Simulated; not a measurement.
**ZnH2O (SMILES [OH][ZnH]): B3LYP/6-31G(d) (spherical functions)**

What is the vertical singlet–triplet gap of ZnH2O at B3LYP/6-31G* (spherical functions)? 

The calculation is run with an electronic-structure code.

25 further runs of the same task are left out: 25 set aside as unsound or not needed. Runs told in other sessions of the task aren't counted.

## 1. The molecule

ZnH2O has 4 atoms, charge 0, and is taken as a singlet. SMILES: `[OH][ZnH]`. The shape is that of a PBE0-D4/def2-TZVP optimisation.

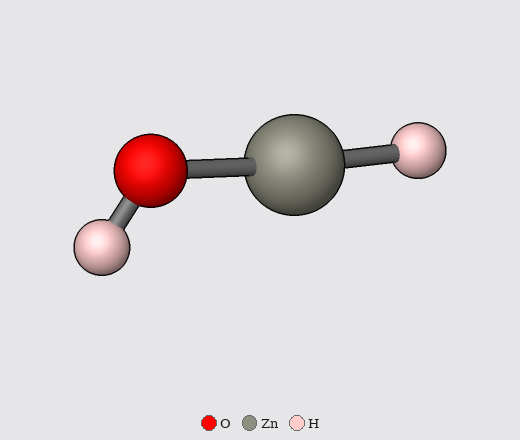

Viewed from a chosen angle; oxygen red, zinc grey, hydrogen pink.

## 2. The energy at B3LYP/6-31G(d) (spherical functions)

Contents of run.yaml:

```yaml
crystal:
  periodic: [false, false, false]
  atoms:
    - {symbol: O, position_ang: [0.383200, -0.976300, 0.546000]}
    - {symbol: Zn, position_ang: [0.072800, 0.593300, -0.221100]}
    - {symbol: H, position_ang: [-0.305200, -1.640400, 0.498600]}
    - {symbol: H, position_ang: [-0.095300, 1.963200, -0.843900]}
basis:
  gaussian:
    orbitals: 6-31G_st_-spherical.json
hamiltonian:
  xc: {name: B3LYP}
output:
  orbitals: {seedname: orbitals}
accuracy: high
```

The basis set 6-31G* is read from a file made from the Basis Set Exchange's data (not shown).

Started as:

```
dft run run.yaml --threads 1 --pin off --max-ram 2610MiB --events-out events.jsonl --progress --plain --runs-dir runs
```

What it wrote:

```text
Warning: RAYON_NUM_THREADS=1 ignored (pool sized by the plan → 1); use --threads N
Functional definition: B3LYP
  name "B3LYP"
  parameter a0 = 0.2
  parameter ax = 0.72
  parameter ac = 0.81
  exchange = (1 - a0 - ax)*slater_x + ax*b88_x + a0*exact_x
  correlation = (1 - ac)*vwn_rpa_c + ac*lyp_c
992 factors; integrals over basis functions are off by at most 4.5e-9 eV
mean field evaluation 1: about -50484.7552 eV, gradient 6.3e1 eV
mean field evaluation 2: about -50418.9432 eV, gradient 1.7e2 eV
mean field evaluation 4: about -50491.1488 eV, gradient 1.6e1 eV
mean field evaluation 8: about -50491.5097 eV, gradient 3.3e-1 eV
mean field evaluation 16: about -50491.5098 eV, gradient 6.1e-6 eV
mean field -50491.50984869 eV, -1855.5287625647 hartree, gradient 3.5e-8 eV, S^2 0.000000; 0 other end points of the search recorded, 0 dependent functions left out
reference -50491.50988078 eV, -1855.5287637441 hartree; 20, 20 occupied and 32, 32 virtual orbitals, 992 factors
Total energy: -50491.50988078 eV, -1855.5287637441 hartree
```

Wall time 3.3 s (1 thread of Arm Neoverse V2, shared host); peak memory 0.14 GiB.

## 3. The triplet

Contents of input.yaml:

```yaml
crystal:
  periodic: [false, false, false]
  atoms:
    - symbol: O
      position_ang: [0.383200, -0.976300, 0.546000]
    - symbol: Zn
      position_ang: [0.072800, 0.593300, -0.221100]
    - symbol: H
      position_ang: [-0.305200, -1.640400, 0.498600]
    - symbol: H
      position_ang: [-0.095300, 1.963200, -0.843900]
basis:
  gaussian:
    orbitals: 6-31G_st_-spherical.json
magnetization:
  spin_polarized: true
  initial_magnetization: 2
hamiltonian:
  xc: {name: B3LYP}
accuracy: high
output: {orbitals: {seedname: orbitals}}
```

The basis set 6-31G* is read from a file made from the Basis Set Exchange's data (not shown).

Started as:

```
dft run input.yaml --threads 1 --pin off --max-ram 2610MiB --events-out events.jsonl --progress --plain --runs-dir runs
```

What it wrote:

```text
Warning: RAYON_NUM_THREADS=1 ignored (pool sized by the plan → 1); use --threads N
Functional definition: B3LYP
  name "B3LYP"
  parameter a0 = 0.2
  parameter ax = 0.72
  parameter ac = 0.81
  exchange = (1 - a0 - ax)*slater_x + ax*b88_x + a0*exact_x
  correlation = (1 - ac)*vwn_rpa_c + ac*lyp_c
992 factors; integrals over basis functions are off by at most 4.5e-9 eV
mean field evaluation 1: about -50473.9156 eV, gradient 5.5e1 eV
mean field evaluation 2: about -50353.6014 eV, gradient 1.4e2 eV
mean field evaluation 4: about -50481.0573 eV, gradient 3.1e1 eV
mean field evaluation 8: about -50485.5885 eV, gradient 3.2e-1 eV
mean field evaluation 16: about -50485.7542 eV, gradient 1.1e-2 eV
mean field evaluation 32: about -50485.7542 eV, gradient 5.7e-5 eV
mean field evaluation 64: about -50485.7302 eV, gradient 1.6e0 eV
mean field -50485.75419511 eV, -1855.3172461969 hartree, gradient 7.4e-8 eV, S^2 2.003815; 8 other end points of the search recorded, 0 dependent functions left out
reference -50485.75422624 eV, -1855.3172473411 hartree; 21, 19 occupied and 31, 33 virtual orbitals, 992 factors
Total energy: -50485.75422624 eV, -1855.3172473411 hartree
```

It took 20 s on 1 thread of Arm Neoverse V2, shared host; peak memory 0.21 GiB.

## 4. What came out

At B3LYP/6-31G* (spherical functions):

```
                                        quantity           value
                           singlet: total energy  -1855.52876 Eh
                            singlet: HOMO energy        -7.47 eV
                            singlet: LUMO energy        -0.50 eV
                          singlet: HOMO–LUMO gap         6.96 eV
                           triplet: total energy  -1855.31725 Eh
     triplet: HOMO energy (highest over α and β)        -2.75 eV
                                   triplet: ⟨S²⟩           2.004
vertical energy of the triplet above the singlet        5.756 eV
```

In words: At this shape the triplet lies 5.76 eV (133 kcal/mol) above the singlet.
